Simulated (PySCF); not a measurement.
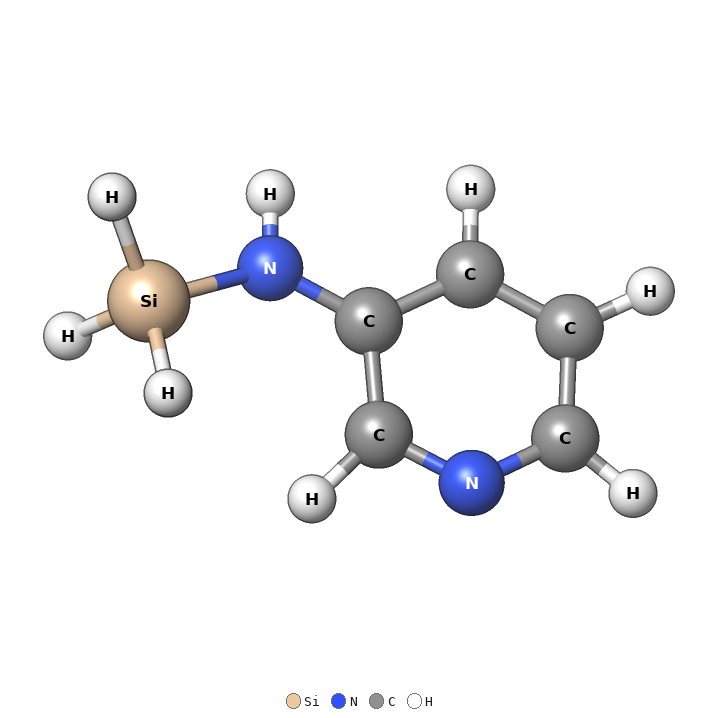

Geometry: a frame of a GFN2-xTB molecular-dynamics simulation, not a minimum. Properties computed with PBE0/pcSseg-1, gas phase (PySCF 2.14.0).

What does the calculation give?

The species is C₅H₈N₂Si (`[SiH3]Nc1cccnc1`).
- dipole moment: 3.22 D
- HOMO energy (Kohn–Sham orbital): −6.08 eV
- LUMO energy (Kohn–Sham orbital): −0.36 eV
- HOMO–LUMO gap: 5.72 eV

Timing: the PBE0/pcSseg-1 NMR shielding run behind this (16 atoms in its input) needed 64 s of wall time on one thread (processor not recorded).
